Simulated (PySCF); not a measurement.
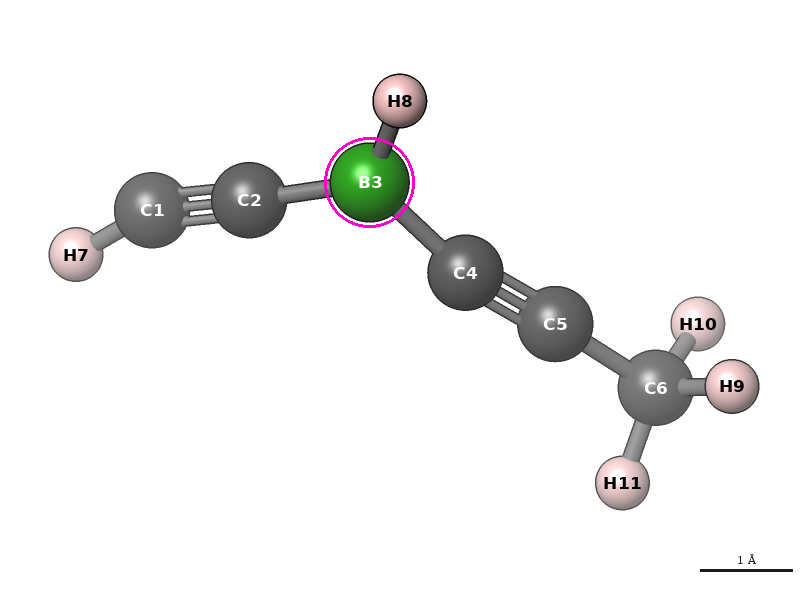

Orthographic view. Atoms fade into the background with distance from the viewer. Geometry: a frame of a GFN2-xTB molecular-dynamics simulation, not a minimum.

**Name the neighbours of the circled atom.**

The circled atom is B3; it is bonded to C2, C4, H8.

**Which atom is farthest from the viewer?**

H10, 1.4 Å behind the mean position.

**Of C6 and H9, which is nearer the viewer?**

H9; the bond to C6 points away from the viewer, so it looks shorter than its 1.10 Å.

**What is the shortest path along bonds from the circled atom to C6?**

B3–C4–C5–C6, 3 bonds; through space the two are 4.12 Å apart.

Time and hardware: the PBE0/pcSseg-1 NMR shielding run behind this (11 atoms in its input) needed 22 s on one thread (processor not recorded).
